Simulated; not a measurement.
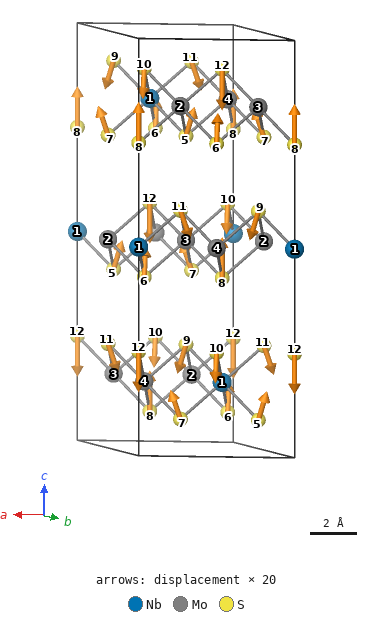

This is a relaxation of solid NbMo$_{3}$S$_{8}$ (a generated structure, set up in R-3m) (coarse preliminary run). The starting structure is drawn; orange arrows show the displacements (the part carried along by the change of the cell is left out), 20 times their true length.

Style: ball-and-stick. Shown: the conventional cell (3 times the calculation's cell), from a free direction. Lengths and directions refer to the drawn axes.

Level of theory: DFT PBE, scalar-relativistic, plane waves, PAW. (plane-wave cutoff 420 eV; k-point mesh 3 × 3 × 3; occupations gaussian; smearing width 0.1 eV; collinear spin; cell and atoms relaxed; force threshold 0.04 eV/Å; at most 70 steps)

Question: What happened in the run?

Answer: After 5 accepted moves (6 points after the start) the energy has fallen by 119 meV per atom. Largest force component: 1.3 eV/Å at the start, 0.0076 eV/Å at the end. Pressure: −11.17 GPa at the start and 0.03 GPa at the end. The SCF was repeated once at an unchanged geometry on a basis and grid sized afresh for the cell, which shifted the energy by 0.1 meV per atom at most. The largest moves relative to the cell, 0.091 Å, are those of S8 and S12. S12 goes along −c. Mo and Nb stay in place. The drawn cell changes as follows: a = b 6.950 → 6.484 Å (−6.7 %), c 18.575 → 19.709 Å (+6.1 %); the volume changes by −7.7 %. Near-neighbour distances that change, for instance: Mo2–S12 2.534 → 2.431 Å, Mo2–S10 2.534 → 2.438 Å, Nb1–S10 2.534 → 2.465 Å. Among the angles between lasting bonds that change: S5–Mo4–S7 86.6° → 82.1°, S5–Mo4–S11 93.4° → 97.9°, Nb1–S10–Mo2 86.6° → 82.8°. The space group stays R-3m (No. 166). The program noted that the starting moments weren't kept. The run took 43 s on 4 threads of Arm Neoverse V1, on a shared host, peak memory 0.89 GiB.
